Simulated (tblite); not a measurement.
# Geometry relaxation, with input and output: C$_{6}$H$_{8}$OSSi (part 3 of 4)

The same run, continued: C$_{6}$H$_{8}$OSSi; GFN2-xTB geometry optimisation, gas phase (tblite 0.8.0). It belongs to a series of runs on one base structure; here: H on C replaced by ethynyl.

Geometry of the input (Å):
```
C  2.8193  -0.6847  -0.9712
C  1.8630  -0.3391  -0.3075
C  0.7554  0.0757  0.5192
C  0.6007  -0.6660  1.7899
S  -0.7713  0.1856  2.6485
Si -1.8183  0.7141  0.8000
O  -1.7494  2.3941  0.4910
C  -0.5150  -0.0909  -0.2604
C  -0.6886  -0.6921  -1.4428
H  3.6411  -0.9670  -1.5547
H  0.7766  1.1781  0.7505
H  0.3280  -1.7309  1.6172
H  1.4927  -0.5815  2.4584
H  -3.1124  0.1086  0.6979
H  -2.0638  2.9574  1.2360
H  -1.7057  -0.7154  -1.8431
H  0.1405  -1.1340  -1.9894
```

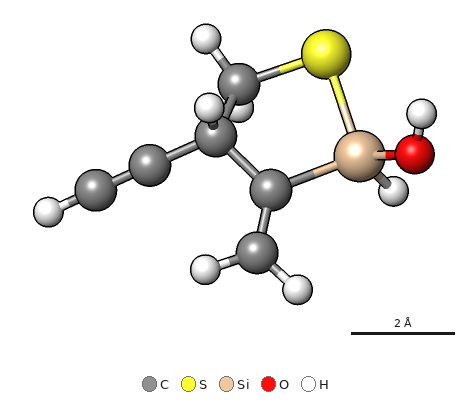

**Figure 1.** The geometry at step 80 of the log (ball-and-stick view, seen at a tilt).

### Trajectory as extended XYZ, continued
```
17
Properties=species:S:1:pos:R:3:forces:R:3 step=62 energy=-705.77597
C     2.7784   -1.2115   -0.8330   -0.1250   0.0050   0.0100
C     1.9003   -0.5920   -0.3039    0.1140  -0.0420   0.0040
C     0.8611    0.1447    0.3883   -0.0190  -0.0020  -0.0620
C     0.7013   -0.4137    1.8073    0.0050   0.0190  -0.0460
S    -0.6940    0.3978    2.6618   -0.0130   0.0230   0.0300
Si   -1.8761    0.5539    0.8693   -0.0430   0.0250  -0.0250
O    -2.4252    2.0635    0.6310    0.0320   0.0030   0.0900
C    -0.4822    0.0959   -0.3103   -0.0350  -0.0280  -0.0640
C    -0.6546   -0.2733   -1.5701    0.0590   0.0750  -0.0210
H     3.5219   -1.7696   -1.3202    0.0040   0.0390   0.0100
H     1.1676    1.1994    0.4674   -0.0280  -0.0490  -0.0200
H     0.5055   -1.4868    1.7752   -0.0070   0.0260   0.0180
H     1.5923   -0.2280    2.4054   -0.0210  -0.0230   0.0210
H    -3.0162   -0.3486    0.8690    0.0380  -0.0310   0.0360
H    -2.4227    2.7119    1.3325   -0.0090  -0.0050  -0.0380
H    -1.6348   -0.2908   -2.0175    0.0290  -0.0080   0.0390
H     0.1704   -0.5408   -2.2127    0.0200  -0.0270   0.0170
17
Properties=species:S:1:pos:R:3:forces:R:3 step=64 energy=-705.77997
C     2.7538   -1.2482   -0.8432   -0.1130   0.0510   0.0480
C     1.8954   -0.6151   -0.2964    0.1630  -0.1110  -0.0710
C     0.8660    0.1401    0.3905    0.0610  -0.0360   0.0150
C     0.7061   -0.3989    1.8172   -0.0160   0.0150  -0.0120
S    -0.6841    0.4278    2.6696   -0.0240   0.0170  -0.0780
Si   -1.8759    0.5333    0.8745   -0.0690   0.0810   0.0850
O    -2.4732    2.0232    0.6236    0.0340  -0.0190   0.0840
C    -0.4767    0.0990   -0.3040   -0.0060   0.0060  -0.0830
C    -0.6412   -0.2311   -1.5749    0.0370   0.0290  -0.0050
H     3.5019   -1.8021   -1.3310   -0.0530   0.0450   0.0320
H     1.1941    1.1885    0.4516   -0.0600  -0.0040   0.0040
H     0.5002   -1.4708    1.7964    0.0120   0.0350   0.0260
H     1.5975   -0.2125    2.4150   -0.0230  -0.0330  -0.0040
H    -2.9950   -0.3950    0.8946    0.0410  -0.0300   0.0240
H    -2.4412    2.7004    1.2965   -0.0020  -0.0190  -0.0320
H    -1.6193   -0.2412   -2.0215   -0.0420  -0.0100  -0.0160
H     0.1846   -0.4856   -2.2190    0.0590  -0.0190  -0.0170
17
Properties=species:S:1:pos:R:3:forces:R:3 step=67 energy=-705.78515
C     2.7049   -1.3301   -0.8538    0.0110   0.0220   0.0370
C     1.8900   -0.6641   -0.2833   -0.0290  -0.0510  -0.0340
C     0.8798    0.1257    0.3935    0.0140   0.0000   0.0290
C     0.7218   -0.3658    1.8361   -0.0340  -0.0010   0.0110
S    -0.6545    0.5056    2.6695    0.0010  -0.0160  -0.0920
Si   -1.8806    0.4961    0.8953    0.0400   0.0360  -0.0490
O    -2.5845    1.9351    0.6240    0.0340   0.0020   0.1420
C    -0.4676    0.1114   -0.2983    0.0230  -0.0150  -0.0760
C    -0.6119   -0.1369   -1.5914   -0.0370  -0.0320   0.0670
H     3.4449   -1.8955   -1.3374   -0.0260  -0.0050  -0.0050
H     1.2298    1.1662    0.4181   -0.0140   0.0700   0.0420
H     0.5021   -1.4344    1.8515   -0.0080   0.0150   0.0160
H     1.6199   -0.1785    2.4240   -0.0330   0.0010  -0.0080
H    -2.9419   -0.5006    0.9434    0.0750   0.0290   0.0230
H    -2.4923    2.6690    1.2310    0.0000  -0.0790  -0.0760
H    -1.5876   -0.1256   -2.0436   -0.0310  -0.0010  -0.0500
H     0.2206   -0.3657   -2.2390    0.0150   0.0270   0.0240
17
Properties=species:S:1:pos:R:3:forces:R:3 step=69 energy=-705.78734
C     2.7058   -1.3300   -0.8517    0.0200  -0.0030   0.0160
C     1.8884   -0.6647   -0.2848   -0.0410   0.0000   0.0070
C     0.8792    0.1239    0.3946   -0.0160   0.0290  -0.0400
C     0.7222   -0.3668    1.8369   -0.0010  -0.0050  -0.0280
S    -0.6499    0.5105    2.6624   -0.0090   0.0090   0.0190
Si   -1.8777    0.4985    0.8947    0.0390  -0.0210  -0.0750
O    -2.5886    1.9327    0.6319   -0.0070  -0.0040   0.0530
C    -0.4679    0.1090   -0.3015    0.0060   0.0110  -0.0010
C    -0.6125   -0.1375   -1.5942   -0.0040  -0.0410  -0.0080
H     3.4406   -1.9003   -1.3366   -0.0090  -0.0080  -0.0110
H     1.2204    1.1690    0.4236    0.0060   0.0080   0.0210
H     0.5037   -1.4348    1.8579   -0.0250  -0.0110  -0.0010
H     1.6231   -0.1798    2.4198   -0.0270   0.0150   0.0150
H    -2.9370   -0.4987    0.9455    0.0580   0.0110   0.0230
H    -2.4957    2.6699    1.2313    0.0170  -0.0130  -0.0140
H    -1.5871   -0.1226   -2.0530    0.0320  -0.0050  -0.0070
H     0.2259   -0.3660   -2.2372   -0.0380   0.0290   0.0300
17
Properties=species:S:1:pos:R:3:forces:R:3 step=72 energy=-705.79048
C     2.6796   -1.3883   -0.8441   -0.0200   0.0490   0.0430
C     1.8789   -0.6985   -0.2807    0.0030   0.0250  -0.0240
C     0.8876    0.1225    0.3893    0.0150   0.0130   0.0030
C     0.7304   -0.3415    1.8421    0.0020  -0.0140  -0.0170
S    -0.6338    0.5586    2.6523   -0.0100   0.0080   0.0160
Si   -1.8712    0.4756    0.8936   -0.0230   0.0140   0.0440
O    -2.6588    1.8733    0.6555   -0.0150  -0.0090   0.0160
C    -0.4593    0.1203   -0.3072   -0.0010   0.0220   0.0060
C    -0.6000   -0.0842   -1.6077    0.0170  -0.0100   0.0020
H     3.4029   -1.9749   -1.3279   -0.0330  -0.0050   0.0090
H     1.2402    1.1662    0.4050    0.0320  -0.0690  -0.0060
H     0.5059   -1.4074    1.8897   -0.0270  -0.0110  -0.0350
H     1.6320   -0.1502    2.4228   -0.0140   0.0290  -0.0120
H    -2.8841   -0.5666    0.9768    0.0400   0.0270  -0.0060
H    -2.5301    2.6446    1.2044    0.0310  -0.0520  -0.0260
H    -1.5704   -0.0523   -2.0729    0.0100  -0.0160  -0.0010
H     0.2431   -0.2852   -2.2514   -0.0090   0.0010  -0.0100
17
Properties=species:S:1:pos:R:3:forces:R:3 step=74 energy=-705.79217
C     2.6684   -1.4104   -0.8366   -0.0100   0.0290   0.0130
C     1.8732   -0.7110   -0.2782    0.0120   0.0110  -0.0300
C     0.8937    0.1255    0.3876   -0.0120  -0.0090   0.0420
C     0.7325   -0.3285    1.8433   -0.0270   0.0000   0.0290
S    -0.6319    0.5787    2.6516    0.0370  -0.0210  -0.0090
Si   -1.8686    0.4611    0.8972    0.0130   0.0380   0.0410
O    -2.6839    1.8417    0.6602   -0.0480  -0.0140  -0.0050
C    -0.4537    0.1325   -0.3063   -0.0080  -0.0220  -0.0110
C    -0.5969   -0.0602   -1.6083    0.0130   0.0420  -0.0040
H     3.3804   -2.0071   -1.3249   -0.0240  -0.0080   0.0170
H     1.2614    1.1616    0.3926    0.0340   0.0000   0.0120
H     0.5020   -1.3933    1.8955   -0.0090   0.0040  -0.0290
H     1.6304   -0.1349    2.4288   -0.0020   0.0110  -0.0340
H    -2.8534   -0.6037    0.9837   -0.0090   0.0040  -0.0040
H    -2.5366    2.6251    1.1857    0.0260  -0.0180  -0.0100
H    -1.5664   -0.0211   -2.0728   -0.0320  -0.0230   0.0010
H     0.2424   -0.2438   -2.2597    0.0450  -0.0240  -0.0200
17
Properties=species:S:1:pos:R:3:forces:R:3 step=77 energy=-705.79356
C     2.6628   -1.4208   -0.8334   -0.0430   0.0280   0.0120
C     1.8691   -0.7177   -0.2775    0.0310  -0.0270  -0.0260
C     0.8963    0.1247    0.3896   -0.0220  -0.0020   0.0030
C     0.7329   -0.3224    1.8469   -0.0040  -0.0020  -0.0040
S    -0.6258    0.5935    2.6495    0.0150  -0.0050   0.0220
Si   -1.8667    0.4540    0.9016    0.0120   0.0140  -0.0030
O    -2.7071    1.8191    0.6645   -0.0370   0.0010   0.0150
C    -0.4512    0.1371   -0.3062   -0.0020  -0.0060  -0.0020
C    -0.5924   -0.0408   -1.6110    0.0080   0.0210   0.0000
H     3.3618   -2.0279   -1.3266    0.0000  -0.0080   0.0140
H     1.2749    1.1562    0.3900    0.0130   0.0300   0.0180
H     0.4988   -1.3861    1.9030   -0.0020   0.0000  -0.0200
H     1.6319   -0.1265    2.4294    0.0090  -0.0060  -0.0190
H    -2.8370   -0.6234    0.9919   -0.0130   0.0030  -0.0020
H    -2.5410    2.6138    1.1674    0.0130  -0.0150  -0.0230
H    -1.5628   -0.0016   -2.0761    0.0020  -0.0160   0.0150
H     0.2483   -0.2193   -2.2636    0.0180  -0.0110  -0.0010
17
Properties=species:S:1:pos:R:3:forces:R:3 step=80 energy=-705.79452
C     2.6494   -1.4397   -0.8328   -0.0350   0.0100   0.0050
C     1.8631   -0.7293   -0.2762    0.0090  -0.0190  -0.0050
C     0.8978    0.1231    0.3897    0.0150   0.0220  -0.0010
C     0.7342   -0.3132    1.8500    0.0090  -0.0040  -0.0090
S    -0.6164    0.6162    2.6492   -0.0040  -0.0030  -0.0150
Si   -1.8629    0.4457    0.9065   -0.0130  -0.0050   0.0020
O    -2.7447    1.7863    0.6790   -0.0030  -0.0010   0.0230
C    -0.4487    0.1424   -0.3079    0.0120   0.0330   0.0130
C    -0.5827   -0.0138   -1.6165    0.0030  -0.0140   0.0020
H     3.3389   -2.0571   -1.3262    0.0110  -0.0070   0.0100
H     1.2889    1.1507    0.3878   -0.0130   0.0190  -0.0010
H     0.4926   -1.3746    1.9148    0.0140  -0.0010  -0.0150
H     1.6369   -0.1153    2.4257    0.0070  -0.0280  -0.0050
H    -2.8135   -0.6487    1.0080   -0.0090   0.0080  -0.0050
H    -2.5503    2.5995    1.1412   -0.0010  -0.0080  -0.0340
H    -1.5514    0.0270   -2.0853    0.0060  -0.0070   0.0140
H     0.2618   -0.1872   -2.2673   -0.0070   0.0060   0.0200
17
Properties=species:S:1:pos:R:3:forces:R:3 step=82 energy=-705.79519
C     2.6393   -1.4462   -0.8357    0.0270  -0.0290  -0.0140
C     1.8612   -0.7321   -0.2736   -0.0310   0.0370   0.0100
C     0.8996    0.1260    0.3899    0.0130   0.0240   0.0180
C     0.7344   -0.3103    1.8495   -0.0060   0.0060   0.0230
S    -0.6141    0.6232    2.6519    0.0250  -0.0230  -0.0480
Si   -1.8602    0.4418    0.9101   -0.0120  -0.0030  -0.0040
O    -2.7590    1.7714    0.6871   -0.0040  -0.0040   0.0150
C    -0.4460    0.1486   -0.3075    0.0000   0.0210   0.0090
C    -0.5788   -0.0059   -1.6164   -0.0020  -0.0080   0.0150
H     3.3307   -2.0650   -1.3245    0.0020  -0.0120   0.0040
H     1.2933    1.1529    0.3899   -0.0050   0.0080  -0.0120
H     0.4879   -1.3706    1.9150    0.0190   0.0000  -0.0180
H     1.6392   -0.1160    2.4229    0.0060  -0.0280   0.0110
H    -2.8036   -0.6578    1.0108   -0.0170  -0.0040  -0.0030
H    -2.5493    2.5945    1.1235   -0.0050   0.0140  -0.0280
H    -1.5466    0.0342   -2.0855   -0.0210  -0.0030   0.0040
H     0.2650   -0.1768   -2.2678    0.0100   0.0040   0.0190
17
Properties=species:S:1:pos:R:3:forces:R:3 step=85 energy=-705.79667
C     2.6341   -1.4389   -0.8386    0.0160  -0.0190   0.0180
C     1.8612   -0.7230   -0.2714    0.0040   0.0590  -0.0220
C     0.9043    0.1391    0.3938   -0.0050  -0.0050  -0.0090
C     0.7351   -0.3137    1.8477    0.0190   0.0000  -0.0040
S    -0.6116    0.6160    2.6525    0.0090  -0.0150   0.0110
Si   -1.8594    0.4392    0.9124   -0.0070   0.0040  -0.0040
O    -2.7675    1.7621    0.6944   -0.0210  -0.0080   0.0070
C    -0.4409    0.1636   -0.3031   -0.0190  -0.0430  -0.0010
C    -0.5796   -0.0071   -1.6093   -0.0090  -0.0070   0.0120
H     3.3244   -2.0645   -1.3199    0.0020  -0.0130  -0.0110
H     1.2971    1.1662    0.4020    0.0130  -0.0120  -0.0100
H     0.4873   -1.3745    1.8988    0.0020   0.0010  -0.0180
H     1.6429   -0.1335    2.4202    0.0010   0.0000   0.0430
H    -2.8088   -0.6552    0.9994   -0.0070  -0.0180   0.0020
H    -2.5349    2.5964    1.0946   -0.0030   0.0580  -0.0130
H    -1.5522    0.0197   -2.0702   -0.0030   0.0110  -0.0090
H     0.2614   -0.1799   -2.2636    0.0080   0.0060   0.0100
17
Properties=species:S:1:pos:R:3:forces:R:3 step=87 energy=-705.79739
C     2.6378   -1.4361   -0.8378   -0.0620   0.0360   0.0540
C     1.8614   -0.7193   -0.2746    0.0740  -0.0230  -0.0560
C     0.9047    0.1397    0.3945    0.0060  -0.0080  -0.0090
C     0.7377   -0.3152    1.8484    0.0150  -0.0100  -0.0200
S    -0.6100    0.6133    2.6512   -0.0190  -0.0050   0.0230
Si   -1.8623    0.4386    0.9120   -0.0070   0.0190   0.0190
O    -2.7704    1.7627    0.6943    0.0140   0.0370   0.0420
C    -0.4420    0.1623   -0.3009    0.0020  -0.0290   0.0050
C    -0.5798   -0.0079   -1.6071   -0.0050  -0.0110  -0.0060
H     3.3231   -2.0646   -1.3226    0.0080  -0.0050  -0.0070
H     1.2994    1.1659    0.4034   -0.0050   0.0020  -0.0090
H     0.4889   -1.3760    1.8959    0.0040  -0.0020  -0.0110
H     1.6447   -0.1374    2.4238   -0.0140   0.0040   0.0190
H    -2.8158   -0.6534    0.9993    0.0080  -0.0050   0.0000
H    -2.5346    2.6013    1.0876   -0.0170  -0.0190  -0.0440
H    -1.5527    0.0186   -2.0678    0.0080   0.0070  -0.0130
H     0.2627   -0.1805   -2.2603   -0.0110   0.0100   0.0130
17
Properties=species:S:1:pos:R:3:forces:R:3 step=90 energy=-705.79870
C     2.6353   -1.4302   -0.8407   -0.0090   0.0110   0.0220
C     1.8666   -0.7037   -0.2803    0.0370  -0.0410  -0.0180
C     0.9067    0.1452    0.3958   -0.0030  -0.0040   0.0160
C     0.7410   -0.3214    1.8460   -0.0270  -0.0020   0.0160
S    -0.6086    0.6033    2.6565    0.0070  -0.0150   0.0040
Si   -1.8636    0.4410    0.9178    0.0050   0.0030   0.0130
O    -2.7778    1.7618    0.7076    0.0160   0.0340   0.0270
C    -0.4427    0.1605   -0.2959    0.0040   0.0140   0.0010
C    -0.5800   -0.0168   -1.6013    0.0020   0.0190   0.0080
H     3.3218   -2.0570   -1.3263    0.0040   0.0000  -0.0080
H     1.2989    1.1720    0.4121   -0.0290   0.0140  -0.0140
H     0.4863   -1.3811    1.8825    0.0130  -0.0070  -0.0060
H     1.6454   -0.1530    2.4291   -0.0220   0.0100  -0.0150
H    -2.8232   -0.6468    0.9970    0.0170   0.0080   0.0020
H    -2.5276    2.6162    1.0558   -0.0050  -0.0360  -0.0360
H    -1.5509    0.0090   -2.0655   -0.0020  -0.0050  -0.0070
H     0.2655   -0.1868   -2.2506   -0.0070  -0.0020  -0.0070
17
Properties=species:S:1:pos:R:3:forces:R:3 step=92 energy=-705.79909
C     2.6311   -1.4312   -0.8403    0.0530  -0.0270  -0.0120
C     1.8701   -0.6977   -0.2802   -0.0410   0.0130   0.0310
C     0.9081    0.1492    0.3965   -0.0090  -0.0020   0.0000
C     0.7397   -0.3228    1.8448   -0.0090   0.0020   0.0060
S    -0.6076    0.6000    2.6597    0.0070  -0.0120   0.0050
Si   -1.8606    0.4421    0.9208   -0.0020  -0.0040  -0.0010
O    -2.7819    1.7586    0.7175   -0.0090  -0.0390  -0.0120
C    -0.4412    0.1637   -0.2955   -0.0090   0.0110  -0.0010
C    -0.5807   -0.0172   -1.6003    0.0060   0.0200   0.0090
H     3.3190   -2.0579   -1.3238    0.0050  -0.0060  -0.0140
H     1.2967    1.1775    0.4150   -0.0200   0.0030  -0.0070
H     0.4851   -1.3826    1.8758    0.0100  -0.0070  -0.0020
H     1.6434   -0.1571    2.4287   -0.0010   0.0070  -0.0040
H    -2.8168   -0.6480    0.9942    0.0020   0.0000   0.0060
H    -2.5236    2.6178    1.0416    0.0170   0.0440  -0.0010
H    -1.5519    0.0043   -2.0648    0.0030   0.0020   0.0060
H     0.2643   -0.1867   -2.2502   -0.0030  -0.0070  -0.0080
17
Properties=species:S:1:pos:R:3:forces:R:3 step=95 energy=-705.79948
C     2.6305   -1.4322   -0.8399    0.0150  -0.0020  -0.0020
C     1.8687   -0.6991   -0.2794   -0.0190   0.0010   0.0180
C     0.9081    0.1490    0.3988    0.0050  -0.0010  -0.0070
C     0.7391   -0.3233    1.8470    0.0120  -0.0070  -0.0130
S    -0.6051    0.6016    2.6614   -0.0210  -0.0070   0.0060
Si   -1.8601    0.4396    0.9234    0.0060   0.0080   0.0130
O    -2.7872    1.7516    0.7190    0.0140   0.0470   0.0180
C    -0.4409    0.1660   -0.2930    0.0080  -0.0010  -0.0090
C    -0.5786   -0.0100   -1.5984   -0.0040  -0.0070  -0.0080
H     3.3129   -2.0598   -1.3303    0.0070  -0.0010  -0.0030
H     1.2956    1.1777    0.4163   -0.0050  -0.0020   0.0000
H     0.4843   -1.3834    1.8755    0.0060  -0.0010   0.0080
H     1.6431   -0.1589    2.4308    0.0030   0.0040  -0.0040
H    -2.8121   -0.6531    0.9970   -0.0090  -0.0070   0.0090
H    -2.5216    2.6181    1.0230   -0.0100  -0.0410  -0.0290
H    -1.5499    0.0091   -2.0627    0.0010   0.0120   0.0010
H     0.2660   -0.1810   -2.2490   -0.0070   0.0050   0.0030
```

Run time: the GFN2-xTB geometry optimisation behind this (17 atoms in its input) needed 1.9 s (wall time) on one thread of Arm Neoverse N1, with a peak memory of 0.18 GiB. The host was shared, so the time is rough.
